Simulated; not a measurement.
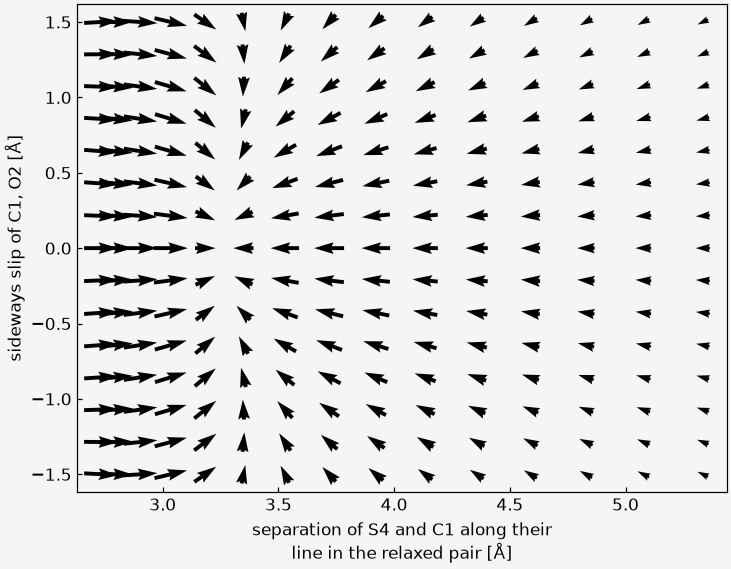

The pair CO···O₂S. Coordinates scanned: (1) separation of S4 and C1 along their line in the relaxed pair; (2) sideways slip of C1, O2. Nothing is relaxed (both partners rigid). Grid: 15 × 15 points. Points are written as (first, second). Theory: RKS B3LYP-D4/def2-SVPD.

Drawn: arrows along the force (downhill), their lengths compressed.

**The arrows alone are given. Where is the energy lowest?**

The arrows converge at about (3.255 Å, 0.000 Å) (read from the interpolated surface).

The energy map of the same scan:

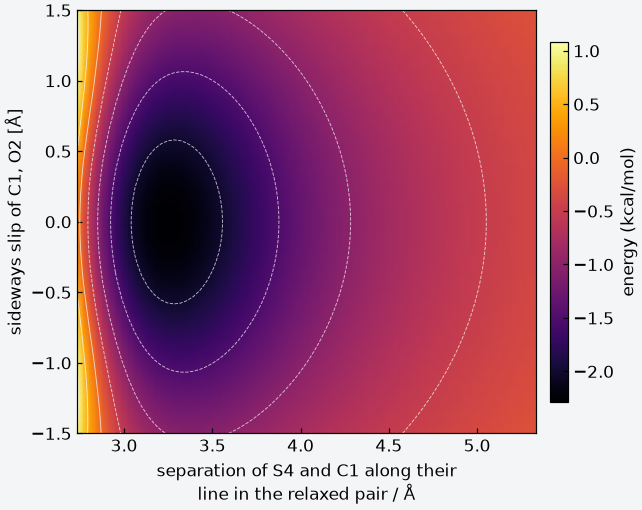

Energies are in kcal/mol, from the two partners far apart, frozen as in the relaxed pair, each in its own basis (no counterpoise correction); between grid points the surface is interpolated.

Time and hardware: the run behind this (5 atoms in its input) took 9.3 min (wall time) on one thread of Intel Xeon 6975P-C (Granite Rapids). The host was shared, so the time is rough. The program was a development build.
